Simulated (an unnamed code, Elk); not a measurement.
# KAg: X-ray structure factors from the self-consistent density

The structure of KAg used here is made up (a known structure type with other elements) and was relaxed beforehand with r2SCAN. The aim is the Fourier transform of its all-electron density, F(hkl), set beside the sum over free spherical atoms that refinements use.

Program: Elk 11.2.3 (patched build). Level of theory: DFT, PBE, all-electron APW+lo, Dirac cores, scalar-relativistic bands, static density, no spin. Results are calculated unless marked as measured.

The structure was built from a prototype and need not be the compound's stable phase.

### Step 1. Starting point

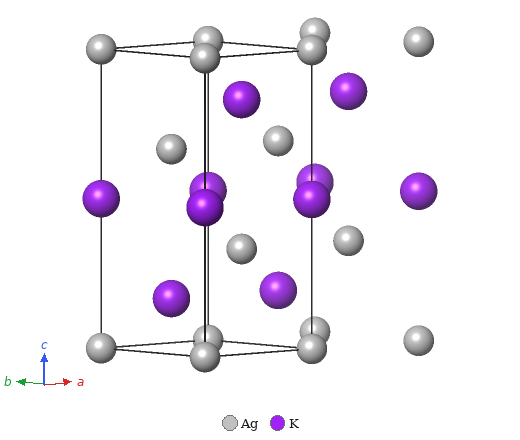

Start, viewed from a free direction; silver light grey, potassium purple. 2×1×1 cells are drawn. This picture shows the conventional cell, with its axes. Some periodic images of atoms are drawn too.

### Step 2. Ground state and structure factors

An all-electron density is needed, since X-rays see the cores too. Task 0 finds the density and task 195 Fourier-transforms it; tshift is off so that phases refer to the origin typed.

Input file elk.in:

```
tasks
  0
  195

xctype
  20

spinpol
  .false.

rgkmax
  7.0

gmaxvr
  14.0

lmaxo
  7

lmaxapw
  8

swidth
  0.002

tshift
  .false.

ramdisk
  .false.

hmaxvr
  5.5

maxscl
  120

epspot
  1e-06

sppath
  './'

avec
  4.59236799190 2.65140489634 7.59638396937
  -4.59236799190 2.65140489634 7.59638396937
  -0.00000000000 -5.30280979268 7.59638396937

atoms
  2
  'Ag.in'
  1
  -0.0000000000 -0.0000000000 0.0000000000   0.000000 0.000000 0.000000
  'K.in'
  1
  0.5000000000 0.5000000000 0.5000000000   0.000000 0.000000 0.000000

ngridk
  6 6 6
```

On the command line:

```console
> OMP_NUM_THREADS=4 elk
```

Numbers of over 12 decimals in the logs are rounded to 6 here.

What it wrote:

```text
┌─────────────────────────┐
│ Elk code version 11.2.3 │
└─────────────────────────┘

All units are atomic (Hartree, Bohr, etc.)

┌─────────────────────────────────────────────────┐
│ Ground-state run starting from atomic densities │
└─────────────────────────────────────────────────┘

Lattice vectors :
   4.592367992       2.651404896       7.596383969
  -4.592367992       2.651404896       7.596383969
  -0.000000000      -5.302809793       7.596383969

Reciprocal lattice vectors :
  0.6840899203      0.3949594996      0.2757094837
 -0.6840899203      0.3949594996      0.2757094837
 -0.1534580973E-16 -0.7899189993      0.2757094837

Unit cell volume      :    554.9717726
Brillouin zone volume :   0.4469600540

Muffin-tin inner radius fraction :   0.1000000000E-01

Nuclei treated as point charges

Species : 1 (Ag)
 parameters loaded from : Ag.in
 name : silver
 nuclear charge    :   -47.00000000
 electronic charge :    47.00000000
 atomic mass :    196631.6998
 muffin-tin radius :    2.600000000
 number of radial points in muffin-tin :   1193
 inner part over the whole radius :   0.9869554211E-02
 number on inner part of muffin-tin    :    849
 approximate nuclear radius :   0.8648227117E-04
 number of mesh points to nuclear radius :    425
 atomic positions (lattice), magnetic fields (Cartesian) :
  1 :   0.00000000  0.00000000  0.00000000    0.00000000  0.00000000  0.00000000

Species : 2 (K)
 parameters loaded from : K.in
 name : potassium
 nuclear charge    :   -19.00000000
 electronic charge :    19.00000000
 atomic mass :    71271.84090
 muffin-tin radius :    2.400000000
 number of radial points in muffin-tin :    993
 inner part over the whole radius :   0.9891652203E-02
 number on inner part of muffin-tin    :    697
 approximate nuclear radius :   0.6514746337E-04
 number of mesh points to nuclear radius :    319
 atomic positions (lattice), magnetic fields (Cartesian) :
  1 :   0.50000000  0.50000000  0.50000000    0.00000000  0.00000000  0.00000000

Total number of atoms per unit cell :    2
Total muffin-tin volume :    131.5280124
 ratio of muffin-tin to unit cell volume :   0.2369994636

Spin treatment :
 spin-unpolarised

Number of Bravais lattice symmetries :   12
Number of crystal symmetries         :   12
Crystal has inversion symmetry
Real symmetric eigensolver will be used

k-point grid :      6     6     6
k-point offset :    0.000000000       0.000000000       0.000000000
k-point set is reduced with full crystal symmetry group
Total number of k-points :       32

Muffin-tin radius times maximum |G+k| :    7.000000000
 using average radius
Maximum |G+k| for APW functions       :    2.800000000
Maximum (1/2)|G+k|²                   :    3.920000000
Maximum |G| for potential and density :    14.00000000
Constant for pseudocharge density :    9
 order of it for each species :   16  16
 order of it for pair densities of each species (exact exchange by exxq0 0: 17) :   11   9
Radial integration step length :    1

G-vector grid sizes :     42    42    42
Number of G-vectors :    25767

Maximum angular momentum used for
 APW functions            :    8
 outer part of muffin-tin :    7
 inner part of muffin-tin :    2

Total nuclear charge    :   -66.00000000
Total core charge       :    38.00000000
Total valence charge    :    28.00000000
Total excess charge     :    0.000000000
Total electronic charge :    66.00000000

Effective Wigner radius, rₛ :    1.261477329

Number of empty states         :      8
Total number of valence states :     23
Total number of core states    :     38

Third-order local-orbitals added for an l without core states : T
Total number of local-orbitals :     26

Exchange-correlation functional :     20     0     0
 Perdew-Burke-Ernzerhof, Phys. Rev. Lett. 77, 3865 (1996)
 gradient requirement :    1
 generalised gradient approximation (GGA)

Smearing type :    3
 Fermi-Dirac
Smearing width :   0.2000000000E-02
Effective electronic temperature (K) :    631.5500496

Mixing type :    3
[...]
Madelung                    :     -7167.8875450990
 xc potential                :     -237.78724360513
 exchange                    :     -179.55259775548
 correlation                 :     -3.232789
 electron entropic           :    -0.66434158383935E-06
 total energy                :     -5919.8030290592

Density of states at Fermi energy :   0.1676430974E-01
 (states/Hartree/unit cell)

Estimated indirect band gap :   0.3374980313E-01
 from k-point 24 to k-point 32
Estimated direct band gap   :   0.4440089069E-01
 at k-point 4

Charges :
 core                        :    38.00000000
 valence                     :    28.00000000
 interstitial                :    2.609922326
 muffin-tins (core leakage)
  species : 1 (Ag)
   atom 1                    :    45.82344964     ( -0.3322525153E-06)
  species : 2 (K)
   atom 1                    :    17.56662804     ( -0.1027935941E-06)
 total in muffin-tins        :    63.39007767
 total calculated charge     :    65.99999890
 total charge                :    66.00000000
 error                       :   0.1101332430E-05

RMS change in Kohn-Sham potential (target) :   0.2398795627     (  0.1000000000E-05)
Absolute change in total energy (target)   :   0.2256961506     (  0.1000000000E-03)

[... loops 3 to 12 left out ...]

┌──────────────────┐
│ Loop number : 13 │
└──────────────────┘

Energies :
 Fermi                       :     0.38065405248082E-01
 sum of occupied eigenvalues :     -3541.0792136974
 electron kinetic            :      6169.5581485826
 core electron kinetic       :      5938.2874902456
 Coulomb                     :     -11906.072810192
 Coulomb potential           :     -9472.4037733932
 nuclear-nuclear             :     -526.23301436161
 electron-nuclear            :     -13296.159088666
 Hartree                     :      1916.3192928360
 Madelung                    :     -7169.8709234949
 xc potential                :     -238.23358888678
 exchange                    :     -179.65991503243
 correlation                 :     -3.235247
 electron entropic           :    -0.29494183604352E-06
 total energy                :     -5919.4098242847

Density of states at Fermi energy :   0.6816182904E-02
 (states/Hartree/unit cell)

Estimated indirect band gap :   0.3743460614E-01
 from k-point 24 to k-point 32
Estimated direct band gap   :   0.4787382715E-01
 at k-point 4

Charges :
 core                        :    38.00000000
 valence                     :    28.00000000
 interstitial                :    2.529348532
 muffin-tins (core leakage)
  species : 1 (Ag)
   atom 1                    :    45.88523704     ( -0.3322717070E-06)
  species : 2 (K)
   atom 1                    :    17.58541443     ( -0.1018274673E-06)
 total in muffin-tins        :    63.47065147
 total calculated charge     :    65.99999558
 total charge                :    66.00000000
 error                       :   0.4418779966E-05

RMS change in Kohn-Sham potential (target) :   0.3101674523E-06 (  0.1000000000E-05)
Absolute change in total energy (target)   :   0.5336385675E-04 (  0.1000000000E-03)

Convergence targets achieved

┌──────────────────┐
│ Loop number : 14 │
└──────────────────┘

Energies :
 Fermi                       :     0.38065455861376E-01
 sum of occupied eigenvalues :     -3541.0792047666
 electron kinetic            :      6169.5581561923
 core electron kinetic       :      5938.2874958514
 Coulomb                     :     -11906.072801725
 Coulomb potential           :     -9472.4037727110
 nuclear-nuclear             :     -526.23301436161
 electron-nuclear            :     -13296.159072207
 Hartree                     :      1916.3192848436
 Madelung                    :     -7169.8709153697
 xc potential                :     -238.23358824799
 exchange                    :     -179.65991475069
 correlation                 :     -3.235247
 electron entropic           :    -0.29495218215702E-06
 total energy                :     -5919.4098079532

Density of states at Fermi energy :   0.6816447680E-02
 (states/Hartree/unit cell)

Estimated indirect band gap :   0.3743443074E-01
 from k-point 24 to k-point 32
Estimated direct band gap   :   0.4787372844E-01
 at k-point 4

Charges :
 core                        :    38.00000000
 valence                     :    28.00000000
 interstitial                :    2.529348512
 muffin-tins (core leakage)
  species : 1 (Ag)
   atom 1                    :    45.88523685     ( -0.3322709041E-06)
  species : 2 (K)
   atom 1                    :    17.58541463     ( -0.1018288067E-06)
 total in muffin-tins        :    63.47065149
 total calculated charge     :    65.99999558
 total charge                :    66.00000000
 error                       :   0.4418866098E-05

┌──────────────────────────────┐
│ Self-consistent loop stopped │
└──────────────────────────────┘

Wrote STATE.OUT
```

It took 20 s on 4 threads of Arm Neoverse N1, shared host; peak memory 0.17 GiB.

SFACRHO.OUT:

```text

h k l indices transformed by vhmat matrix:
   1.000000000       0.000000000       0.000000000    
   0.000000000       1.000000000       0.000000000    
   0.000000000       0.000000000       1.000000000    

      h      k      l  multipl.   |H|            Re(F)            Im(F)           |F|

      0      0      0      1   0.0000000       66.000000     -0.30565240E-17   66.000000    
      1      1      1      2  0.82712845       26.667321     -0.22425459E-13   26.667321    
      1      0      0      6  0.83665270       26.620150     -0.11580450E-13   26.620150    
      0     -1     -1      6  0.96334568       56.848470     -0.22510956E-13   56.848470    
      2      1      1      6   1.3565484       51.356822      0.40563235E-13   51.356822    
     -1      1      0      6   1.3681798       51.198981     -0.56645204E-17   51.198981    
     -2     -2     -1      6   1.5888250       23.054521      0.37003777E-13   23.054521    
      2      1      0     12   1.5987675       23.011994     -0.17991393E-13   23.011994    
     -1      1     -1      6   1.6037156       22.990809      0.94964880E-14   22.990809    
      2      2      2      2   1.6542569       47.412067      0.35153141E-13   47.412067    
     -2      0      0      6   1.6733054       47.170790     -0.18600154E-13   47.170790    
      2      2      0      6   1.9266914       44.121336      0.34507775E-13   44.121336    
     -2     -2     -3      6   2.0853638       20.956288      0.29249709E-13   20.956288    
     -1     -1     -3      6   2.0967310       20.909374      0.31524187E-13   20.909374    
     -2      1      0     12   2.1080370       20.862510      0.81091938E-14   20.862510    
     -2     -3     -1     12   2.1467375       41.662293     -0.66573403E-13   41.662293    
      2      1     -1     12   2.1614502       41.506042     -0.22802626E-14   41.506042    
     -2     -3     -3      6   2.3428568       39.665744     -0.60609659E-13   39.665744
```

Elk indexes on the primitive cell of elk.in and gives |H| = 4π sin θ/λ in inverse bohr. Below, one row stands for each form hkl of the conventional cell (m members, Friedel mates merged), F is for one primitive cell and the density is static (no thermal factor). Free-atom factors are Waasmaier and Kirfel's, and R is Σm||F|−|F'||/Σm|F|.

| hkl | m | sin θ/λ (Å⁻¹) | abs F, DFT | neutral atoms | diff. |
| --- | --- | --- | --- | --- | --- |
| 003 | 2 | 0.124 | 26.667 | 26.631 | +0.036 |
| 101 | 6 | 0.126 | 26.620 | 26.593 | +0.027 |
| 012 | 6 | 0.145 | 56.849 | 56.859 | -0.011 |
| 104 | 6 | 0.204 | 51.357 | 51.519 | -0.162 |
| 110 | 6 | 0.206 | 51.199 | 51.361 | -0.162 |
| 015 | 6 | 0.239 | 23.055 | 23.254 | -0.200 |
| 113 | 12 | 0.240 | 23.012 | 23.209 | -0.197 |
| 021 | 6 | 0.241 | 22.991 | 23.187 | -0.196 |
| 006 | 2 | 0.249 | 47.412 | 47.563 | -0.151 |
| 202 | 6 | 0.252 | 47.171 | 47.318 | -0.147 |
| 024 | 6 | 0.290 | 44.121 | 44.192 | -0.071 |
| 107 | 6 | 0.314 | 20.956 | 21.042 | -0.086 |
| 205 | 6 | 0.315 | 20.909 | 20.993 | -0.083 |
| 211 | 12 | 0.317 | 20.863 | 20.944 | -0.081 |
| 116 | 12 | 0.323 | 41.662 | 41.700 | -0.038 |
| 122 | 12 | 0.325 | 41.506 | 41.542 | -0.036 |
| 018 | 6 | 0.352 | 39.666 | 39.670 | -0.005 |
| 214 | 12 | 0.355 | 39.470 | 39.471 | -0.001 |

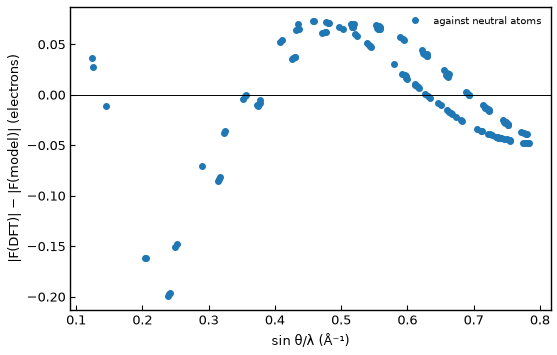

Difference between the calculated structure factors and the independent-atom ones.

### Step 3. The highest occupied states alone

An energy window below the Fermi level keeps the highest occupied states, to see at which angles they scatter; shallow core shells can lie inside it and anion s states outside. No new self-consistency is needed.

Changes to elk.in since step 2:

```diff
@@ -1,3 +1,2 @@
 tasks
-  0
   195
@@ -40,2 +39,5 @@
 
+wsfac
+  -0.513170 0.338070
+
 sppath
```

On the command line:

```console
> OMP_NUM_THREADS=4 elk
```

What it wrote:

```text
┌─────────────────────────────────┐
│ Elk code version 11.2.3 started │
└─────────────────────────────────┘

Info(readinput): the functional depends on the density's gradient
 muffin-tin radial points multiplied by    2.00000
 (not where nrmtscf is given)

┌────────────────────┐
│ Current task : 195 │
└────────────────────┘

Info(sfacrho): density structure factors written to SFACRHO.OUT

 Energy window :  -0.5131700000      0.3380700000

┌──────────────────┐
│ Elk code stopped │
└──────────────────┘
```

It took 9.9 s on 4 threads; peak memory 0.17 GiB.

States within 15 eV below the Fermi level hold 18.00 electrons; any levels below the window count with the cores. Their amplitudes can exceed the total, where window and core parts have opposite phase:

| hkl | sin θ/λ (Å⁻¹) | abs F, window | abs F, all |
| --- | --- | --- | --- |
| 003 | 0.124 | 3.400 | 26.667 |
| 101 | 0.126 | 3.369 | 26.620 |
| 012 | 0.145 | 11.233 | 56.849 |
| 104 | 0.204 | 7.770 | 51.357 |
| 110 | 0.206 | 7.678 | 51.199 |
| 015 | 0.239 | 1.579 | 23.055 |
| 113 | 0.240 | 1.565 | 23.012 |
| 021 | 0.241 | 1.558 | 22.991 |
| 006 | 0.249 | 5.570 | 47.412 |
| 202 | 0.252 | 5.444 | 47.171 |

(Part 1 of 2 ends here.)

[Logs are printed without paths, hosts, clocks, repeated set-up lines and the standing remarks that a program may print on its own settings, such as how far it seeks lower states.]

[Hosts, paths, dates, database ids (printed as entryN), source tags and the programs' standing remarks are cut or masked in the printed files.]
